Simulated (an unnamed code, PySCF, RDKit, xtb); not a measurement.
# Solving Si2H2O, step by step

Task: start from the formula Si2H2O, draw up candidate structures, narrow them down in stages, and characterise the one that lies lowest at 298.15 K.

Plan: many cheap relaxations first (GFN2-xTB), then density-functional screening, relaxation at PBE0-D3(BJ)/def2-SVP, vibrations and a final energy. The numbers are computed, not measured.

7 further runs of the same task are left out: 7 set aside as unsound or not needed.

### 1 Possible bonding patterns

A program enumerates the bonding patterns with one Lewis structure each (two rings at most, one unusual centre or charged pair), with their diastereomers. O–O, O–halogen and N–halogen bonds and N–N–N chains are not drawn. That gives 10 candidates.

| label | SMILES | spin |
| --- | --- | --- |
| c125 | O=[SiH][SiH] | singlet |
| c218 | O[Si]#[SiH] | singlet |
| c426 | O=[SiH][SiH] | triplet |
| c472 | O1[SiH]=[SiH]1 | singlet |
| c495 | O1[Si][SiH2]1 | singlet |
| c553 | O[SiH]=[Si] | singlet |
| c614 | O[SiH]=[Si] | triplet |
| c648 | [OH+]1[Si-]=[SiH]1 | singlet |
| c878 | O1[Si][SiH2]1 | triplet |
| c926 | O=[Si]=[SiH2] | singlet |

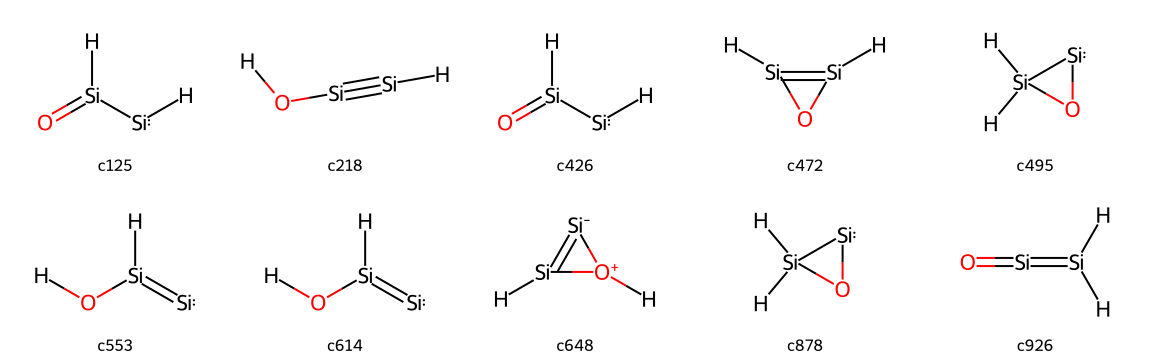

Structural formulas of the candidates.

Candidates are built by distance geometry, with a force field where one applies, in up to four conformers (letters a to d). 10 starts with atoms placed at random are added, to find patterns that the rules miss.

### 2 First filter: tight binding

All 20 starts are relaxed the same way. One of them, c486 (atoms placed at random), in full:

Contents of start.xyz:

```xyz
5
c486
O      0.719280    -0.045220    -1.647880
Si    -0.905860     0.123870    -0.476680
Si    -0.173230    -0.361810     1.198080
H     -0.964950    -1.183750     0.564950
H     -0.302490     1.867650    -0.059650
```

The run is started by

```console
xtb start.xyz --gfn 2 --opt
```

Standard output, shortened:

```text
* xtb version 6.7.1
[...]
          :  # basis functions                  26          :
[...]
          :  # electrons                        16          :
[...]
          :  Hamiltonian                  GFN2-xTB          :
[...]
          :  net charge                          0          :
          :  unpaired electrons                  0          :
[...]
   *** convergence criteria satisfied after 26 iterations ***
[...]
   *** GEOMETRY OPTIMIZATION CONVERGED AFTER 27 ITERATIONS ***
[...]
   *** convergence criteria satisfied after 3 iterations ***
[...]
         ::                     SUMMARY                     ::
         :::::::::::::::::::::::::::::::::::::::::::::::::::::
         :: total energy              -8.536742929005 Eh    ::
         :: gradient norm              0.000015214207 Eh/a0 ::
         :: HOMO-LUMO gap              1.865103942998 eV    ::
         ::.................................................::
         :: SCC energy                -8.594605434896 Eh    ::
         :: -> isotropic ES            0.042977216456 Eh    ::
         :: -> anisotropic ES          0.003869391672 Eh    ::
         :: -> anisotropic XC         -0.024523124875 Eh    ::
         :: -> dispersion             -0.003225368188 Eh    ::
         :: repulsion energy           0.057862505891 Eh    ::
         :: add. restraining           0.000000000000 Eh    ::
         :: total charge              -0.000000000000 e     ::
         :::::::::::::::::::::::::::::::::::::::::::::::::::::
[...]
         8        2.0000           -0.3331452              -9.0653 (HOMO)
         9                         -0.2646039              -7.2002 (LUMO)
[...]
          | TOTAL ENERGY               -8.536742929005 Eh   |
          | GRADIENT NORM               0.000015214207 Eh/α |
          | HOMO-LUMO GAP               1.865103942998 eV   |
           -------------------------------------------------
[...]
```

### 3 Distinct minima at GFN2-xTB

19 of the 20 relaxations converged; 5 ended on a minimum already found. 14 distinct structures remain:

| label | start | SMILES after | spin | energy (kcal/mol) | note |
| --- | --- | --- | --- | --- | --- |
| c486 | random and drawn | O=[SiH][SiH] | singlet | 0.0 |  |
| c351 | random | [O][Si][SiH2] ‡ | singlet | 0.5 |  |
| c237 | random and drawn | [SiH][O][SiH] ‡ | singlet | 3.4 |  |
| c926a | drawn | O=[Si]=[SiH2] | singlet | 14.9 |  |
| c495a | drawn and random | [O]1[Si][SiH2]1 ‡ | singlet | 17.9 |  |
| c878a | drawn | [Si]O[SiH2] | triplet | 28.6 | bonds changed |
| c833 | random | O[SiH]=[Si] | singlet | 29.2 |  |
| c553a | drawn | O[SiH]=[Si] | singlet | 29.3 |  |
| c426a | drawn | O=[SiH][SiH] | triplet | 29.6 |  |
| c648a | drawn and random | [OH][Si][SiH] ‡ | singlet | 36.0 | bonds changed |
| c454 | random | [OH][Si][SiH] ‡ | singlet | 36.9 |  |
| c614a | drawn | O[SiH]=[Si] | triplet | 43.8 |  |
| c065 | random | [OH][SiH].[Si] ‡ | singlet | 85.4 | loosely bound |
| c830 | random | O.[Si][Si] | singlet | 98.1 | fell apart |

‡ marks the bonded skeleton alone, with all bonds drawn single: no Lewis structure was assigned that passes a check against the bond lengths.

GFN2-xTB has no spin polarisation, so it can't rank spin states and is rough for open shells.

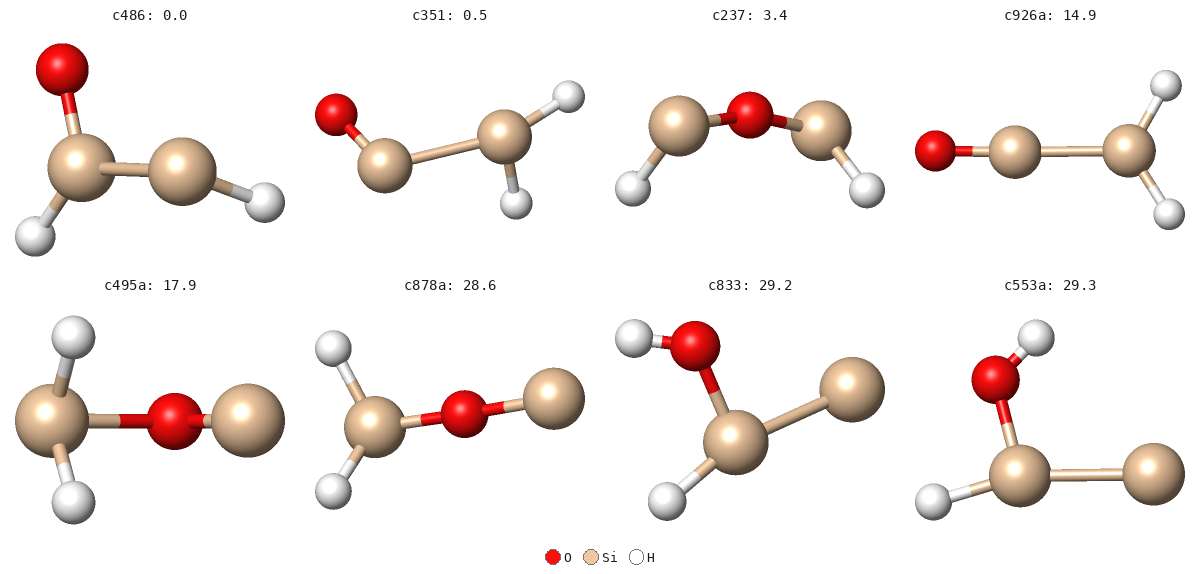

The 8 lowest minima that did not fall apart, with their GFN2-xTB energies in kcal/mol.

### 4 Screening with a density functional

A choice of the minima (the low ones first, few conformers of a pattern, up to a cap) and the lowest that fell apart get a single point at r2SCAN-D4/def2-SVP on the tight-binding geometry, and one at HF/STO-3G for comparison. The lowest singlets are also tried as triplets at the same geometry (label ending in t). The first, c486:

Contents of input.yaml:

```yaml
basis:
  gaussian:
    orbitals: def2-SVP
crystal:
  periodic: [false, false, false]
  atoms:
    - {symbol: O, position_ang: [0.658928, 0.149591, -1.660113]}
    - {symbol: Si, position_ang: [-0.091358, 0.651445, -0.441500]}
    - {symbol: Si, position_ang: [-0.035696, -0.979151, 1.138469]}
    - {symbol: H, position_ang: [-1.478155, -1.424771, 1.068501]}
    - {symbol: H, position_ang: [-0.680969, 2.003627, -0.526537]}
hamiltonian:
  xc: r2scan
  dispersion: d4
scf:
  lower_state_search: "off"
```

The run is started by

```console
dft run input.yaml --threads 1 --pin off --max-ram 2610MiB --events-out events.jsonl --progress --plain --runs-dir runs
```

Standard output, shortened:

```text
Warning: RAYON_NUM_THREADS=1 ignored (pool sized by the plan → 1); use --threads N
Functional definition: r2SCAN
  name "r2SCAN"
[...]
651 factors; their error is unknown
[...]
mean field -17823.07553457 eV, -654.9859449810 hartree, gradient 4.6e-6 eV, S^2 0.000000; 0 other end points of the search recorded, 0 dependent functions left out
reference -17823.07554274 eV, -654.9859452813 hartree; 19, 19 occupied and 41, 41 virtual orbitals, 651 factors
Total energy: -17823.10064818 eV, -654.9868678892 hartree
Checks for a lower state left out: stability, starts, cluster_reference, orbital_swaps, neighbouring_geometries, increment
```

Run time: 2.8 s. Hardware: 1 thread of AMD EPYC (Zen 3), shared host.

Relative energies in kcal/mol, each column from its lowest structure that stays in one piece:

| label | SMILES | spin | GFN2-xTB | HF/STO-3G | r2SCAN-D4/def2-SVP |
| --- | --- | --- | --- | --- | --- |
| c495a | [O]1[Si][SiH2]1 ‡ | singlet | 17.9 | 16.9 | 0.0 |
| c237 | [SiH][O][SiH] ‡ | singlet | 3.4 | 0.0 | 2.6 |
| c878a | [Si]O[SiH2] | triplet | 28.6 | 21.7 | 9.9 |
| c614a | O[SiH]=[Si] | triplet | 43.8 | 53.4 | 18.3 |
| c926a | O=[Si]=[SiH2] | singlet | 14.9 | 99.5 | 25.8 |
| c486 | O=[SiH][SiH] | singlet | 0.0 | 60.9 | 28.9 |
| c833 | O[SiH]=[Si] | singlet | 29.2 | 74.2 | 29.3 |
| c553a | O[SiH]=[Si] | singlet | 29.3 | 75.4 | 29.7 |
| c426a | O=[SiH][SiH] | triplet | 29.6 | 47.9 | 30.6 |
| c648a | [OH][Si][SiH] ‡ | singlet | 36.0 | 39.0 | 31.0 |
| c454 | [OH][Si][SiH] ‡ | singlet | 36.9 | 46.4 | 33.2 |
| c237t | [SiH][O][SiH] ‡ | triplet | – | – | 38.5 |
| c495at | [O]1[Si][SiH2]1 ‡ | triplet | – | – | 43.1 |
| c351 | [O][Si][SiH2] ‡ | singlet | 0.5 | 80.7 | 44.7 |
| c926at | O=[Si]=[SiH2] | triplet | – | – | 50.4 |
| c830 | O.[Si][Si] | singlet | 98.1 | 128.3 | 70.6 |

‡ marks the bonded skeleton alone, with all bonds drawn single: no Lewis structure was assigned that passes a check against the bond lengths.

[end of part 1 of 3]
